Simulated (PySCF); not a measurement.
C4H9As: spin–spin coupling calculation

System: C4H9As.
Method: PBE0/aug-cc-pVDZ indirect spin-spin coupling, non-relativistic, IEF-PCM tetrahydrofuran (PySCF 2.14.0).

The geometry comes from this level: GFN2-xTB. It belongs to a series of runs on one base structure; here: solvent tetrahydrofuran; PBE0/aug-cc-pVDZ; grid level 3; conv 1e-11. Figures and captions count atoms from 1; the log counts them from 0 in places.

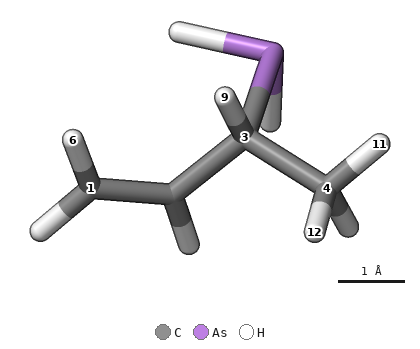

Figure 1. The structure as given in the input (stick view, seen at a tilt; atoms are numbered from 1 in the order of the input).

## Input file
```
{"job": {"kind": "j", "xc": "PBE0", "basis": "aug-cc-pVDZ", "solvent": "tetrahydrofuran", "scf": {"conv": 1e-11}, "grid": 3}, "charge": 0, "multiplicity": 1}
C     -1.984345     0.352358    -0.614055
C     -0.695990     0.058569    -0.662424
C      0.176191    -0.128518     0.524352
C      1.037085    -1.384370     0.411106
As     1.380877     1.470945     0.751943
H     -2.506279     0.455294     0.324368
H     -2.571020     0.496659    -1.505427
H     -0.199136    -0.044390    -1.621407
H     -0.439874    -0.188015     1.429508
H      1.671790    -1.330592    -0.474706
H      1.680453    -1.487559     1.286941
H      0.415063    -2.275813     0.333231
H      0.285978     2.466922     0.499703
H      1.748529     1.538039    -0.705300
```

The first line tells a small driver script what to run in PySCF; the rest is the geometry in Å.

Hardware: 1 CPU thread, shared host.

Command:
```bash
OMP_NUM_THREADS=1 python <driver script> task.json out
```

## Output
```
final grid: 165168 points
cycle   1  E = -2393.1700494712  dE = -3.535e-01  |g| = 3.318e-01  |ddm| = 1.111e+01
cycle   2  E = -2393.1670164126  dE =  3.033e-03  |g| = 3.524e-01  |ddm| = 2.385e+00
cycle   3  E = -2393.2021721942  dE = -3.516e-02  |g| = 3.397e-02  |ddm| = 1.049e+00
cycle   4  E = -2393.2023809260  dE = -2.087e-04  |g| = 2.273e-02  |ddm| = 1.515e-01
cycle   5  E = -2393.2025080386  dE = -1.271e-04  |g| = 4.874e-03  |ddm| = 6.215e-02
cycle   6  E = -2393.2025142342  dE = -6.196e-06  |g| = 1.622e-03  |ddm| = 1.621e-02
cycle   7  E = -2393.2025148605  dE = -6.263e-07  |g| = 3.584e-04  |ddm| = 4.761e-03
cycle   8  E = -2393.2025148936  dE = -3.309e-08  |g| = 6.377e-05  |ddm| = 1.259e-03
cycle   9  E = -2393.2025148951  dE = -1.580e-09  |g| = 1.355e-05  |ddm| = 5.116e-04
cycle  10  E = -2393.2025148952  dE = -4.729e-11  |g| = 5.882e-06  |ddm| = 7.690e-05
cycle  11  E = -2393.2025148952  dE = -1.364e-11  |g| = 1.884e-06  |ddm| = 2.905e-05
cycle  12  E = -2393.2025148952  dE = -7.276e-12  |g| = 3.684e-07  |ddm| = 6.923e-06
converged SCF energy = -2393.2025148952

Indirect spin-spin couplings (Hz)
  i      j    bonds     total        FC       PSO       DSO        SD
  0 C    1 C    1    146.588   154.948    -8.538     0.178         -
  0 C    2 C    2     -2.971    -2.781    -0.195     0.006         -
  0 C    3 C    3      6.305     6.242     0.118    -0.054         -
  0 C    5 H    1    158.875   157.908     0.267     0.700         -
  0 C    6 H    1    162.280   161.343     0.289     0.648         -
  0 C    7 H    2     -2.282    -0.658    -1.176    -0.448         -
  0 C    8 H    3      4.026     4.190    -0.296     0.132         -
  0 C    9 H    4     -0.263    -0.214     0.210    -0.259         -
  0 C   10 H    4      0.921     0.992     0.257    -0.328         -
  0 C   11 H    4     -0.479    -0.473     0.081    -0.087         -
  0 C   12 H    4      0.339     0.073    -0.020     0.286         -
  1 C    2 C    1     94.524    95.867    -1.662     0.318         -
  1 C    3 C    2     -4.050    -3.924    -0.172     0.046         -
  1 C    5 H    2     -4.187    -2.363    -1.409    -0.415         -
  1 C    6 H    2     -3.639    -1.884    -1.296    -0.459         -
  1 C    7 H    1    164.199   163.293    -0.156     1.062         -
  1 C    8 H    2     -4.420    -4.148    -0.345     0.073         -
  1 C    9 H    3      2.437     2.400    -0.128     0.165         -
  1 C   10 H    3      7.391     7.493     0.252    -0.354         -
  1 C   11 H    3      1.546     1.423    -0.012     0.135         -
  1 C   12 H    3      1.475     1.162    -0.073     0.386         -
  1 C   13 H    3      2.921     2.658    -0.127     0.390         -
  2 C    3 C    1     78.491    78.555    -0.343     0.279         -
  2 C    5 H    3      5.069     5.015    -0.124     0.178         -
  2 C    6 H    3     11.595    11.711     0.242    -0.358         -
  2 C    7 H    2      2.593     2.676    -0.134     0.051         -
  2 C    8 H    1    146.018   144.070     0.521     1.427         -
  2 C    9 H    2     -5.334    -5.569     0.110     0.126         -
  2 C   10 H    2     -4.234    -4.436     0.085     0.116         -
  2 C   11 H    2     -3.809    -4.040     0.179     0.052         -
  2 C   12 H    2     -3.831    -3.827     0.012    -0.017         -
  2 C   13 H    2     -4.786    -4.833     0.068    -0.021         -
  3 C    5 H    4     -1.074    -1.056     0.154    -0.171         -
  3 C    6 H    4     -0.867    -0.823     0.220    -0.263         -
  3 C    7 H    3      2.755     2.644    -0.015     0.126         -
  3 C    8 H    2     -4.428    -4.551     0.113     0.010         -
  3 C    9 H    1    141.743   139.989     0.913     0.840         -
  3 C   10 H    1    139.139   137.393     0.932     0.815         -
  3 C   11 H    1    144.134   142.473     0.901     0.760         -
  3 C   12 H    3      6.339     6.860     0.131    -0.652         -
  3 C   13 H    3      0.664     0.647     0.011     0.006         -
  5 H    6 H    2     -2.197    -1.562     2.737    -3.371         -
  5 H    7 H    3     12.319    13.614     1.777    -3.072         -
  5 H    8 H    4      0.263    -0.625    -1.134     2.022         -
  5 H    9 H    5     -0.229     0.053     0.901    -1.183         -
  5 H   10 H    5     -0.383    -0.199     0.679    -0.863         -
  5 H   11 H    5      0.161     0.150     0.287    -0.276         -
  5 H   12 H    5      0.890    -0.028    -0.180     1.098         -
  5 H   13 H    5     -0.529    -0.071     0.597    -1.055         -
  6 H    7 H    3      7.590     7.767     0.256    -0.433         -
  6 H    8 H    4     -0.637    -0.281     1.078    -1.434         -
  6 H    9 H    5     -0.175    -0.005     0.665    -0.836         -
  6 H   10 H    5     -0.329     0.029     0.960    -1.318         -
  6 H   12 H    5      0.516     0.017     0.323     0.176         -
  7 H    8 H    3      7.676     8.341     1.797    -2.462         -
  7 H    9 H    4      0.577    -0.216    -0.932     1.724         -
  7 H   10 H    4     -0.307    -0.042     1.146    -1.411         -
  7 H   12 H    4      0.292     0.008     0.238     0.046         -
  7 H   13 H    4      1.459    -0.244    -0.849     2.552         -
  8 H    9 H    3     10.130    10.629     1.910    -2.409         -
  8 H   10 H    3      2.657     2.131     0.339     0.187         -
  8 H   11 H    3      3.546     3.179     0.379    -0.013         -
  8 H   12 H    3      1.293     1.187     0.103     0.002         -
  8 H   13 H    3      6.049     8.283     1.076    -3.310         -
  9 H   10 H    2    -12.984   -13.041     2.067    -2.010         -
  9 H   11 H    2    -12.926   -12.791     2.061    -2.197         -
  9 H   12 H    4     -1.768     0.036     0.603    -2.408         -
  9 H   13 H    4      1.104    -0.100    -0.654     1.858         -
 10 H   11 H    2    -13.012   -12.862     2.121    -2.271         -
 10 H   12 H    4     -1.944     0.336     0.676    -2.957         -
 10 H   13 H    4     -0.946    -0.240     0.435    -1.140         -
 11 H   12 H    4      1.997     3.048     0.891    -1.942         -
 11 H   13 H    4     -1.010    -0.684     0.843    -1.169         -
 12 H   13 H    2    -15.619   -15.524     0.346    -0.440         -
```

## Summary

| quantity | value |
| --- | --- |
| outcome | converged |
| total energy | −2393.202515 hartree |
| HOMO | −6.66 eV |
| LUMO | −0.23 eV |
| dipole moment | 0.87 D |
| wall time | 22 s |
| peak memory | 1 GiB |

## Notes

Settings chosen away from the usual ones: solvent tetrahydrofuran; PBE0/aug-cc-pVDZ; grid level 3; conv 1e-11. Spin–orbit coupling is left out, which matters for the heavy atoms.

Hardware: one thread of AMD EPYC 9R45. The machine was shared with other jobs.
